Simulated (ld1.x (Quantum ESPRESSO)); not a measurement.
# A PAW potential for iridium, from input to tests

Do these settings give a usable potential? It is generated, then checked for transferability, scattering, ghosts and hardness.

The numbers are computed with ld1.x (Quantum ESPRESSO) 7.5 (PBEsol, scalar-relativistic, spin-unpolarised reference atom).

## (1) The atom and the settings

The settings as typed:

```json
{"element": "iridium (Ir, Z = 77)", "type": "PAW", "frozen core": "[Kr] 4d10", "valence charge": "31", "reference configuration": "4f14 5s2 5p6 5d7 6s2 6p0", "partial waves": "5s (bound): rcut 1.25, rcutus 1.35 bohr; 6s (bound): rcut 1.25, rcutus 1.35 bohr; 5p (bound): rcut 1.60, rcutus 1.90 bohr; 6p (bound, empty): rcut 1.60, rcutus 1.90 bohr; 5d (bound): rcut 1.35, rcutus 1.70 bohr; 5d channel at -0.1 Ry: rcut 1.35, rcutus 1.70 bohr; 4f (bound): rcut 0.70, rcutus 0.95 bohr; 4f channel at -4.1 Ry: rcut 0.70, rcutus 0.95 bohr", "local potential": "all-electron potential smoothed inside 1.10 bohr (lloc = -1)", "core correction": "Bessel-smoothed model core inside 0.50 bohr", "augmentation charge": "PSQ, radius 0.80 bohr"}
```

## (2) Generation

Input file Ir.in:

```
 &input
   title='Ir', zed=77., rel=1, dft='PBESOL', iswitch=3,
   config='[Xe] 4f14 5d7 6s2 6p0',
   nld=4, rlderiv=2.05, eminld=-9.0, emaxld=5.0, deld=0.04
 /
 &inputp
   pseudotype=3, lpaw=.true., tm=.true., lloc=-1, rcloc=1.10,
   nlcc=.true., new_core_ps=.true., rcore=0.50,
   which_augfun='PSQ', rmatch_augfun=0.80,
   file_pseudopw='Ir.UPF', file_wfcaegen='ae.wfc', file_wfcncgen='nc.wfc', file_beta='beta', file_chi='chi', file_wfcusgen='us.wfc'
 /
8
5S  1  0   2.00   0.00  1.25  1.35  0.0
6S  2  0   2.00   0.00  1.25  1.35  0.0
5P  2  1   6.00   0.00  1.60  1.90  0.0
6P  3  1   0.00   0.00  1.60  1.90  0.0
5D  3  2   7.00   0.00  1.35  1.70  0.0
5D  3  2   0.00  -0.10  1.35  1.70  0.0
4F  4  3  14.00   0.00  0.70  0.95  0.0
4F  4  3   0.00  -4.10  0.70  0.95  0.0
 &test
   configts(1)='4f14 5s2 5p6 5d7 6s2 6p0'
 /
```

On the command line:

```
$ ld1.x < Ir.in > Ir.out
```

Output in Ir.out (without the banner and most projector matrices):

```text
     Program LD1 v.7.5
     --------------------------- All-electron run ----------------------------

     Ir
     scalar relativistic calculation

     atomic number is 77.00
     dft =PBESOL   lsd =0 sic =0 latt =0  beta=0.20 tr2=1.0E-14
     Exchange-correlation= PBESOL
                           (   1   4  10   8   0   0   0)
     mesh =1277 r(mesh) = 100.10249 a.u. xmin = -7.00 dx = 0.01250
     1 Ry =  13.60569312 eV, c = 137.03599908

     n l     nl                  e(Ry)          e(Ha)          e(eV)
     1 0     1S 1( 2.00)     -5594.0849     -2797.0425    -76111.4027
     2 0     2S 1( 2.00)      -978.6108      -489.3054    -13314.6788
     2 1     2P 1( 6.00)      -850.1712      -425.0856    -11567.1679
     3 0     3S 1( 2.00)      -228.8751      -114.4376     -3114.0044
     3 1     3P 1( 6.00)      -191.3276       -95.6638     -2603.1449
     4 0     4S 1( 2.00)       -48.8016       -24.4008      -663.9799
     4 1     4P 1( 6.00)       -36.4881       -18.2440      -496.4457
     3 2     3D 1(10.00)      -150.0091       -75.0045     -2040.9777
     5 0     5S 1( 2.00)        -7.2056        -3.6028       -98.0372
     5 1     5P 1( 6.00)        -4.0218        -2.0109       -54.7200
     4 2     4D 1(10.00)       -21.3754       -10.6877      -290.8272
     4 3     4F 1(14.00)        -4.5746        -2.2873       -62.2412
     5 2     5D 1( 7.00)        -0.5274        -0.2637        -7.1757
     6 0     6S 1( 2.00)        -0.4685        -0.2343        -6.3746
     6 1     6P 1( 0.00)        -0.0864        -0.0432        -1.1753

     final scf error:  1.5E-15 reached in  29 iterations

     Etot =  -35645.010091 Ry,  -17822.505046 Ha, -484975.068666 eV

     Ekin =   39636.312895 Ry,   19818.156447 Ha,  539279.509771 eV
     Encl =  -88470.956069 Ry,  -44235.478034 Ha,-1203708.678568 eV
     Eh   =   13871.630101 Ry,    6935.815050 Ha,  188733.142268 eV
     Exc  =    -681.997018 Ry,    -340.998509 Ha,   -9279.042137 eV

     normalization and overlap integrals

     s(1S/1S) =  1.000000  <r> =   0.0174  <r2> =    0.0004  r(max) =   0.0108
     s(2S/2S) =  1.000000  <r> =   0.0736  <r2> =    0.0064  r(max) =   0.0620
     s(2P/2P) =  1.000000  <r> =   0.0662  <r2> =    0.0054  r(max) =   0.0514
     s(3S/3S) =  1.000000  <r> =   0.1905  <r2> =    0.0415  r(max) =   0.1749
     s(3P/3P) =  1.000000  <r> =   0.1914  <r2> =    0.0425  r(max) =   0.1749
     s(4S/4S) =  1.000000  <r> =   0.4234  <r2> =    0.2023  r(max) =   0.3990
     s(4P/4P) =  1.000000  <r> =   0.4507  <r2> =    0.2309  r(max) =   0.4195
     s(3D/3D) =  1.000000  <r> =   0.1733  <r2> =    0.0352  r(max) =   0.1414
     s(5S/5S) =  1.000000  <r> =   0.9773  <r2> =    1.0723  r(max) =   0.8880
     s(5P/5P) =  1.000000  <r> =   1.1336  <r2> =    1.4553  r(max) =   1.0062
     s(4D/4D) =  1.000000  <r> =   0.4785  <r2> =    0.2649  r(max) =   0.4247
     s(4F/4F) =  1.000000  <r> =   0.5352  <r2> =    0.3511  r(max) =   0.3940
     s(5D/5D) =  1.000000  <r> =   1.7201  <r2> =    3.5669  r(max) =   1.3083
     s(6S/6S) =  1.000000  <r> =   2.8841  <r2> =    9.5335  r(max) =   2.3838
     s(6P/6P) =  1.000000  <r> =   4.6016  <r2> =   25.3531  r(max) =   3.4253

     ------------------------ End of All-electron run ------------------------

     --------------------- Generating PAW atomic setup --------------------

      Generating local potential from pseudized AE potential:
      Matching radius rcloc =   1.1000

      Local pseudo, rcloc= 1.112 Estimated cut-off energy=    20.27 Ry

      Computing core charge for nlcc:

       r > 0.51 : true rho core
      Core charge pseudized with two Bessel functions
      Integrated core pseudo-charge :  26.02
      Wfc-us  5S rcutus= 1.358  Estimated cut-off energy=    28.89 Ry
      Wfc-us  6S rcutus= 1.358  Estimated cut-off energy=    54.58 Ry
      Wfc-us  5P rcutus= 1.880  Estimated cut-off energy=    24.52 Ry
      Wfc-us  6P rcutus= 1.880  Estimated cut-off energy=    45.51 Ry
      Wfc-us  5D rcutus= 1.701  Estimated cut-off energy=    39.54 Ry
      Wfc-us  5D rcutus= 1.701  Estimated cut-off energy=    40.80 Ry
      Wfc-us  4F rcutus= 0.957  Estimated cut-off energy=   176.76 Ry
      Wfc-us  4F rcutus= 0.957  Estimated cut-off energy=   184.69 Ry

     Required augmentation: PSQ   radius:    0.800000

     Q pseudized with Bessel functions
     Expected ecutrho=     904.4874 due to l1=  3   l2=  3

     Estimated PAW energy =-1566.263598 Ryd

     The PAW screened D coefficients
    31.99023    10.32106     0.00000     0.00000     0.00000     0.00000
     0.00000     0.00000
    10.32106     3.39692     0.00000     0.00000     0.00000     0.00000
     0.00000     0.00000
     0.00000     0.00000     2.37350     2.84397     0.00000     0.00000
     0.00000     0.00000
     0.00000     0.00000     2.84397     1.61127     0.00000     0.00000
     0.00000     0.00000
     0.00000     0.00000     0.00000     0.00000     0.95457     0.65951
     0.00000     0.00000
     0.00000     0.00000     0.00000     0.00000     0.65951     0.45659
     0.00000     0.00000
     0.00000     0.00000     0.00000     0.00000     0.00000     0.00000
    -8.49395    -4.35839
     0.00000     0.00000     0.00000     0.00000     0.00000     0.00000
    -4.35839    -2.23486

     The PAW descreened D coefficients (US)
     3.48416     0.71019     0.00000     0.00000     0.00000     0.00000
     0.00000     0.00000
     0.71019     0.10088     0.00000     0.00000     0.00000     0.00000
     0.00000     0.00000
     0.00000     0.00000     5.30123     0.06400     0.00000     0.00000
     0.00000     0.00000
     0.00000     0.00000     0.06400    -1.01782     0.00000     0.00000
     0.00000     0.00000
     0.00000     0.00000     0.00000     0.00000     2.05620     1.44693
     0.00000     0.00000
     0.00000     0.00000     0.00000     0.00000     1.44693     1.01947
     0.00000     0.00000
     0.00000     0.00000     0.00000     0.00000     0.00000     0.00000
    17.85961     9.70250
     0.00000     0.00000     0.00000     0.00000     0.00000     0.00000
     9.70250     5.26126

     ------------------- End of pseudopotential generation -------------------

     [... the all-electron block is printed once more ...]


     Computing logarithmic derivative in   2.03901
     Computing logarithmic derivative in   2.03901
     Computing the partial wave expansion
     R is outside the sphere for l=    0 j= 0.00
     R is outside the sphere for l=    0 j= 0.00
     R is outside the sphere for l=    1 j= 0.00
     R is outside the sphere for l=    1 j= 0.00
     R is outside the sphere for l=    2 j= 0.00
     R is outside the sphere for l=    2 j= 0.00
     R is outside the sphere for l=    3 j= 0.00
     R is outside the sphere for l=    3 j= 0.00

     ---------------------- Testing the pseudopotential ----------------------

     Ir
     scalar relativistic calculation

     atomic number is 77.00   valence charge is 31.00
     dft = SLA  PW   PSX  PSC   lsd =0 sic =0 latt =0  beta=0.20 tr2=1.0E-14
     mesh =1277 r(mesh) = 100.10249 xmin = -7.00 dx = 0.01250

     n l     nl             e AE (Ry)        e PS (Ry)    De AE-PS (Ry)
     4 3     4F   1(14.00)       -4.57464       -4.57439       -0.00025
     1 0     5S   1( 2.00)       -7.20560       -7.20552       -0.00009
     2 1     5P   1( 6.00)       -4.02184       -4.02178       -0.00006
     3 2     5D   1( 7.00)       -0.52741       -0.52736       -0.00004
     2 0     6S   1( 2.00)       -0.46853       -0.46850       -0.00002
     3 1     6P   1( 0.00)       -0.08638       -0.08638       -0.00001

     eps = 3.1E-15  iter = 14

     Etot =  -35645.010091 Ry,  -17822.505046 Ha, -484975.068666 eV
     Etotps = -1566.263718 Ry,    -783.131859 Ha,  -21310.103498 eV

     Ekin =    1618.269767 Ry,     809.134883 Ha,   22017.681837 eV
     Encl =   -3398.662983 Ry,   -1699.331492 Ha,  -46241.165581 eV
     Ehrt =     896.127584 Ry,     448.063792 Ha,   12192.436909 eV
     Ecxc =    -681.998086 Ry,    -340.999043 Ha,   -9279.056663 eV
     (Ecc =    -124.217238 Ry,     -62.108619 Ha,   -1690.061615 eV)

     ---------------------- End of pseudopotential test ----------------------
```

Wall time 2.4 s (1 thread of Neoverse-V2, shared host). This counts the later configuration tests of the new file too.

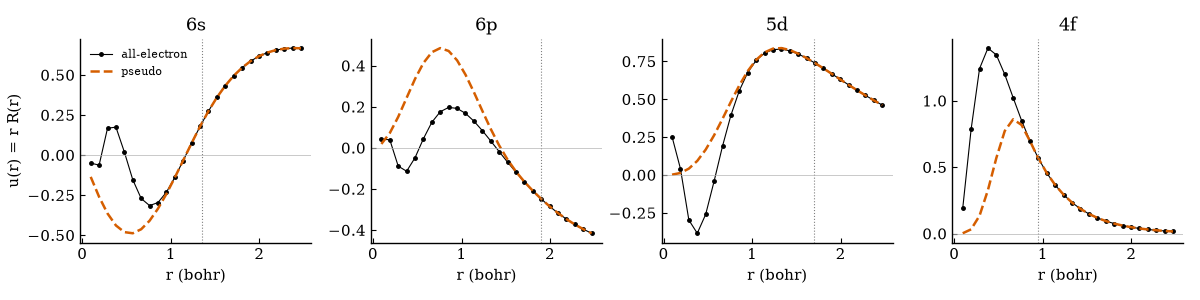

All-electron and pseudo partial waves (6s, 6p, 5d, 4f), with the matching radii dotted. The curves join 26 sampled radii, too few to resolve the innermost nodes.

## (3) Configuration tests

Input file Ir.test.in:

```
 &input
   title='Ir', zed=77., rel=1, dft='PBESOL', iswitch=2,
   config='[Xe] 4f14 5d7 6s2 6p0'
 /
 &test
   file_pseudo='Ir.UPF', nconf=8,
   configts(1)='4f14 5s2 5p6 5d7 6s2 6p0',
   configts(2)='4f14 5s2 5p6 5d7 6s1 6p0',
   configts(3)='4f14 5s2 5p6 5d7 6s0 6p0',
   configts(4)='4f14 5s2 5p6 5d6 6s0 6p0',
   configts(5)='4f14 5s2 5p6 5d6 6s2 6p0',
   configts(6)='4f14 5s2 5p6 5d8 6s1 6p0',
   configts(7)='4f14 5s2 5p6 5d7 6s1 6p1',
   configts(8)='4f14 5s2 5p6 5d7.5 6s1.5 6p0'
 /
```

On the command line:

```
$ ld1.x < Ir.test.in > Ir.test.out
```

Ir.test.out, the pseudopotential blocks:

```text
     ---------------------- Testing the pseudopotential ----------------------

     Ir
     scalar relativistic calculation

     atomic number is 77.00   valence charge is 31.00
     dft =SLA  PW   PSX  PSC   lsd =0 sic =0 latt =0  beta=0.20 tr2=1.0E-14
     mesh =1277 r(mesh) = 100.10249 xmin = -7.00 dx = 0.01250

     n l     nl             e AE (Ry)        e PS (Ry)    De AE-PS (Ry)
     4 3     4F   1(14.00)       -4.57464       -4.57439       -0.00025
     1 0     5S   1( 2.00)       -7.20560       -7.20552       -0.00009
     2 1     5P   1( 6.00)       -4.02184       -4.02178       -0.00006
     3 2     5D   1( 7.00)       -0.52741       -0.52736       -0.00004
     2 0     6S   1( 2.00)       -0.46853       -0.46850       -0.00002
     3 1     6P   1( 0.00)       -0.08638       -0.08638       -0.00001

     eps = 3.3E-15  iter = 14

     Etot =  -35645.010091 Ry,  -17822.505046 Ha, -484975.068666 eV
     Etotps = -1566.263719 Ry,    -783.131859 Ha,  -21310.103508 eV

     Ekin =    1618.269765 Ry,     809.134883 Ha,   22017.681819 eV
     Encl =   -3398.662983 Ry,   -1699.331492 Ha,  -46241.165578 eV
     Ehrt =     896.127585 Ry,     448.063792 Ha,   12192.436914 eV
     Ecxc =    -681.998086 Ry,    -340.999043 Ha,   -9279.056663 eV
     (Ecc =    -124.217238 Ry,     -62.108619 Ha,   -1690.061615 eV)

     ---------------------- End of pseudopotential test ----------------------

     ---------------------- Testing the pseudopotential ----------------------

     Ir
     [...]
     n l     nl             e AE (Ry)        e PS (Ry)    De AE-PS (Ry)
     4 3     4F   1(14.00)       -5.18540       -5.18725        0.00185
     1 0     5S   1( 2.00)       -7.81789       -7.81855        0.00065
     2 1     5P   1( 6.00)       -4.63627       -4.63671        0.00043
     3 2     5D   1( 7.00)       -1.12932       -1.12939        0.00008
     2 0     6S   1( 1.00)       -1.00062       -1.00057       -0.00005
     3 1     6P   1( 0.00)       -0.52641       -0.52646        0.00005

     eps = 2.6E-15  iter = 13

     Etot =  -35644.280376 Ry,  -17822.140188 Ha, -484965.140391 eV
     Etotps = -1565.533780 Ry,    -782.766890 Ha,  -21300.172187 eV
     dEtot_ae =       0.729715 Ry
     dEtot_ps =       0.729939 Ry,   Delta E=      -0.000224 Ry

     [...]
     ---------------------- End of pseudopotential test ----------------------

     ---------------------- Testing the pseudopotential ----------------------

     Ir
     [...]
     n l     nl             e AE (Ry)        e PS (Ry)    De AE-PS (Ry)
     4 3     4F   1(14.00)       -5.87306       -5.87657        0.00351
     1 0     5S   1( 2.00)       -8.50571       -8.50693        0.00122
     2 1     5P   1( 6.00)       -5.32495       -5.32578        0.00084
     3 2     5D   1( 7.00)       -1.79637       -1.79664        0.00026
     2 0     6S   1( 0.00)       -1.57837       -1.57839        0.00002
     3 1     6P   1( 0.00)       -1.02518       -1.02570        0.00052

     eps = 2.3E-15  iter = 15

     Etot =  -35642.994466 Ry,  -17821.497233 Ha, -484947.644695 eV
     Etotps = -1564.247462 Ry,    -782.123731 Ha,  -21282.670934 eV
     dEtot_ae =       2.015625 Ry
     dEtot_ps =       2.016257 Ry,   Delta E=      -0.000632 Ry

     [...]
     ---------------------- End of pseudopotential test ----------------------

     ---------------------- Testing the pseudopotential ----------------------

     Ir
     [...]
     n l     nl             e AE (Ry)        e PS (Ry)    De AE-PS (Ry)
     4 3     4F   1(14.00)       -6.91072       -6.89785       -0.01287  !
     1 0     5S   1( 2.00)       -9.52675       -9.52174       -0.00501  !
     2 1     5P   1( 6.00)       -6.32660       -6.32310       -0.00350
     3 2     5D   1( 6.00)       -2.71335       -2.71179       -0.00156
     2 0     6S   1( 0.00)       -2.30629       -2.30637        0.00008
     3 1     6P   1( 0.00)       -1.65218       -1.65589        0.00371

     eps = 4.4E-15  iter = 16

     Etot =  -35640.747362 Ry,  -17820.373681 Ha, -484917.071282 eV
     Etotps = -1562.000424 Ry,    -781.000212 Ha,  -21252.098428 eV
     dEtot_ae =       4.262729 Ry
     dEtot_ps =       4.263295 Ry,   Delta E=      -0.000566 Ry

     [...]
     ---------------------- End of pseudopotential test ----------------------

     ---------------------- Testing the pseudopotential ----------------------

     Ir
     [...]
     n l     nl             e AE (Ry)        e PS (Ry)    De AE-PS (Ry)
     4 3     4F   1(14.00)       -5.42787       -5.41588       -0.01199  !
     1 0     5S   1( 2.00)       -8.04914       -8.04490       -0.00425
     2 1     5P   1( 6.00)       -4.85208       -4.84920       -0.00288
     3 2     5D   1( 6.00)       -1.29082       -1.28966       -0.00116
     2 0     6S   1( 2.00)       -1.08071       -1.08067       -0.00004
     3 1     6P   1( 0.00)       -0.57463       -0.57510        0.00047

     eps = 4.0E-15  iter = 13

     Etot =  -35644.111452 Ry,  -17822.055726 Ha, -484962.842062 eV
     Etotps = -1565.365533 Ry,    -782.682766 Ha,  -21297.883066 eV
     dEtot_ae =       0.898639 Ry
     dEtot_ps =       0.898186 Ry,   Delta E=       0.000453 Ry

     [...]
     ---------------------- End of pseudopotential test ----------------------

     ---------------------- Testing the pseudopotential ----------------------

     Ir
     [...]
     n l     nl             e AE (Ry)        e PS (Ry)    De AE-PS (Ry)
     4 3     4F   1(14.00)       -4.38027       -4.38918        0.00890  !
     1 0     5S   1( 2.00)       -7.01789       -7.02078        0.00290
     2 1     5P   1( 6.00)       -3.84574       -3.84760        0.00186
     3 2     5D   1( 8.00)       -0.40010       -0.40038        0.00028
     2 0     6S   1( 1.00)       -0.41065       -0.41041       -0.00024
     3 1     6P   1( 0.00)       -0.06302       -0.06296       -0.00006

     eps = 5.3E-15  iter = 16

     Etot =  -35645.033620 Ry,  -17822.516810 Ha, -484975.388790 eV
     Etotps = -1566.287253 Ry,    -783.143626 Ha,  -21310.423703 eV
     dEtot_ae =      -0.023529 Ry
     dEtot_ps =      -0.023534 Ry,   Delta E=       0.000005 Ry

     [...]
     ---------------------- End of pseudopotential test ----------------------

     ---------------------- Testing the pseudopotential ----------------------

     Ir
     [...]
     n l     nl             e AE (Ry)        e PS (Ry)    De AE-PS (Ry)
     4 3     4F   1(14.00)       -4.71365       -4.71444        0.00079
     1 0     5S   1( 2.00)       -7.34558       -7.34571        0.00013
     2 1     5P   1( 6.00)       -4.16255       -4.16258        0.00003
     3 2     5D   1( 7.00)       -0.65808       -0.65800       -0.00008
     2 0     6S   1( 1.00)       -0.56426       -0.56418       -0.00008
     3 1     6P   1( 1.00)       -0.15490       -0.15487       -0.00003

     eps = 1.7E-15  iter = 13

     Etot =  -35644.614280 Ry,  -17822.307140 Ha, -484969.683379 eV
     Etotps = -1565.867824 Ry,    -782.933912 Ha,  -21304.717087 eV
     dEtot_ae =       0.395811 Ry
     dEtot_ps =       0.395895 Ry,   Delta E=      -0.000083 Ry

     [...]
     ---------------------- End of pseudopotential test ----------------------

     ---------------------- Testing the pseudopotential ----------------------

     Ir
     [...]
     n l     nl             e AE (Ry)        e PS (Ry)    De AE-PS (Ry)
     4 3     4F   1(14.00)       -4.47431       -4.47899        0.00469
     1 0     5S   1( 2.00)       -7.10896       -7.11051        0.00155
     2 1     5P   1( 6.00)       -3.93130       -3.93231        0.00101
     3 2     5D   1( 7.50)       -0.46183       -0.46202        0.00019
     2 0     6S   1( 1.50)       -0.43904       -0.43892       -0.00011
     3 1     6P   1( 0.00)       -0.07439       -0.07436       -0.00004

     eps = 9.8E-15  iter = 17

     Etot =  -35645.030533 Ry,  -17822.515266 Ha, -484975.346789 eV
     Etotps = -1566.284106 Ry,    -783.142053 Ha,  -21310.380890 eV
     dEtot_ae =      -0.020442 Ry
     dEtot_ps =      -0.020387 Ry,   Delta E=      -0.000054 Ry

     [...]
     ---------------------- End of pseudopotential test ----------------------
```

Energies count from the reference configuration 4f14 5s2 5p6 5d7 6s2 6p0; the error is all-electron less pseudo.

| valence configuration | charge | ΔE all-electron (eV) | error AE − PS (meV) |
| --- | --- | --- | --- |
| 4f14 5s2 5p6 5d7 6s1 6p0 | +1 | 9.928 | -3.0 |
| 4f14 5s2 5p6 5d7 6s0 6p0 | +2 | 27.424 | -8.6 |
| 4f14 5s2 5p6 5d6 6s0 6p0 | +3 | 57.997 | -7.7 |
| 4f14 5s2 5p6 5d6 6s2 6p0 | +1 | 12.227 | +6.2 |
| 4f14 5s2 5p6 5d8 6s1 6p0 | 0 | -0.320 | +0.1 |
| 4f14 5s2 5p6 5d7 6s1 6p1 | 0 | 5.385 | -1.1 |
| 4f14 5s2 5p6 5d7.5 6s1.5 6p0 | 0 | -0.278 | -0.7 |

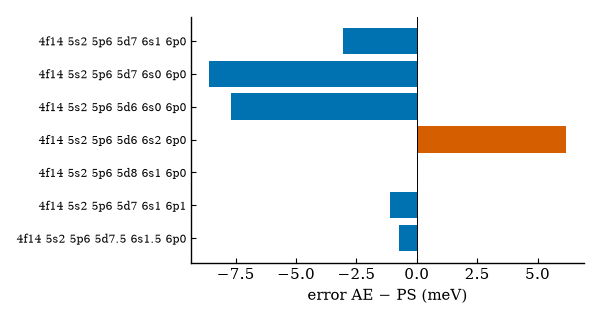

Error of the potential in each test configuration.

## (4) Does it scatter like the atom?

Taken from the files of the generation run. The phase is arctan(r·u′/u) with u = r·R, unwrapped, with energies in Ry. A pole is an energy at which the radial function vanishes at the test radius. The pseudo phase is shifted by a multiple of π to meet the all-electron one at the reference energy. Levels narrower than the energy grid can be missing from the poles. Left out: p, where the overlap operator is not positive , so their phases aren't trusted. The last column is the largest difference on the grid between −1 and +1 Ry.

```tsv
channel	radius (bohr)	reference (Ry)	poles AE	poles PS	window around the reference with phases within 0.05 rad (Ry)	largest difference near zero (rad)
s	2.04	-0.47	-7.08	-7.08, 1.37	below 1.2	0.016
d	2.04	-0.53	0.83	0.83	below 5.0	0.000
f	2.04	-4.57	-4.58	-4.58	the whole range	0.001
```

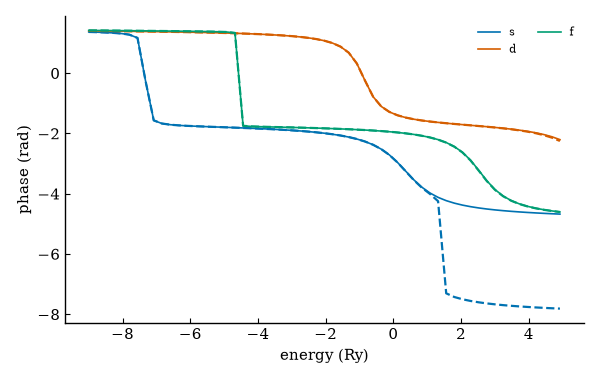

Phases by channel: all-electron solid, pseudo dashed.

## (5) Plane-wave convergence, by spherical Bessel functions

This step uses the generator's waves and projectors in a separate script. Basis: spherical Bessel functions vanishing at 20 bohr, q² up to the cutoff; potential fixed at the reference.

No cutoffs are read. The overlap operator is not positive in p (lowest eigenvalue -0.214), so the test is not defined there. The ghost test is not conclusive.

## (6) Outcome

| quantity | value |
| --- | --- |
| cutoffs | not determined |
| bound ghosts | not determined |
| largest test error (AE − PS) | -8.6 meV, for 4f14 5s2 5p6 5d7 6s0 6p0 |
| largest phase difference near zero energy, channels read | 0.016 rad |
| lowest eigenvalue of the overlap (Bessel basis) | -0.214 (p) |
| density cutoff estimated by the generator | 904 Ry |

**Reading.** The overlap operator is not positive definite in p, so a plane-wave run would break down once the basis is large enough. By total energies transferability is good: the largest error is 8.6 meV on 27.4 eV, for 4f14 5s2 5p6 5d7 6s0 6p0. No cutoffs are read. Ghosts could not be judged. Near zero energy the phases of the channels with partial waves that could be evaluated agree within 0.016 rad. The pseudo curves have a pole with no partner nearby in the atom's: s at 1.37 Ry. At positive energy that is a spurious or a displaced resonance. All of this concerns the isolated atom, not yet a solid.
